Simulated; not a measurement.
Input file:

```
crystal:
  periodic: [false, false, false]
  atoms:
    - { symbol: "N", position_ang: [-0.9608, -0.1238, -1.092] }
    - { symbol: In, position_ang: [0.6889, -1.3244, -0.4637] }
    - { symbol: O, position_ang: [1.301, -0.0706, 1.3634] }
    - { symbol: H, position_ang: [-0.321, 0.7751, -1.1583] }
    - { symbol: H, position_ang: [-1.4479, -0.0797, -0.1746] }
    - { symbol: H, position_ang: [0.7818, 0.7595, 1.4791] }
magnetization:
  spin_polarized: true
  initial_magnetization: 1
basis:
  gaussian: { orbitals: def2-SVP }
hamiltonian:
  xc: r2scan
relax:
  f_tol: 0.015
  max_steps: 40
output:
  orbitals: {}
```

Command:

```sh
dft run input.yaml --threads 2 --pin off --max-ram 3072MiB --backend cpu --events-out ev --progress --plain --runs-dir out
```

The fields are those of the run's last geometry, not of the input's.

Core potentials replace the inner electrons of In.

Level of theory: UKS r2SCAN/def2-SVP.

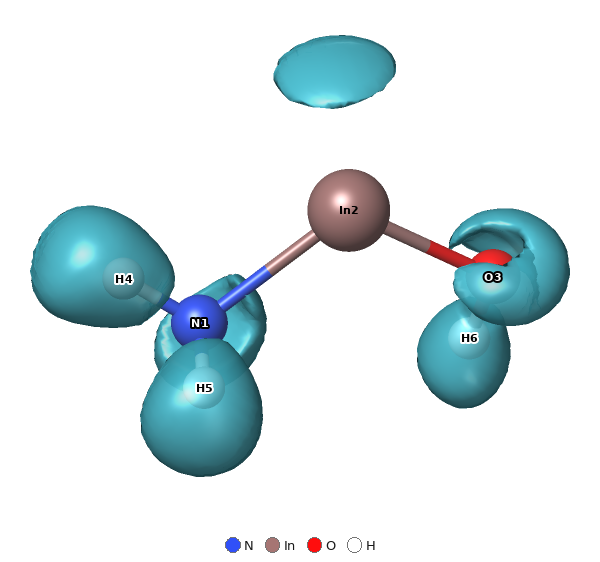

H3InNO (doublet). Isosurface of the electron localisation function at 0.85 (cyan), seen at a tilt. Only the valence region is drawn (cores and ρ < 0.01 e/Å³ removed).

What do the ELF domains correspond to?

The surface consists of three regions around hydrogen nuclei, one lobe on In, pointing away from the bonds (non-bonding electrons), one lobe on N, pointing away from the bonds (non-bonding electrons) and one lobe on O, pointing away from the bonds (non-bonding electrons, which may merge into one lobe).

Values along some short contacts:
In–O (2.03 Å): the ELF peaks at about 0.85 in the valence shell of O, 0.6 Å from its nucleus, and drops to about 0.15 between the two atoms. In–N (2.14 Å): the ELF peaks at about 0.85 in the valence shell of N, 0.6 Å from its nucleus, and drops to about 0.15 between the two atoms.

Time and hardware: the r2SCAN/def2-SVP relaxation behind this (6 atoms in its input) took 65 s of wall time on 2 threads of Intel Xeon Platinum 8488C (Sapphire Rapids), with a peak memory of 0.23 GiB. The host was shared, so the time is rough. The program was a development build.
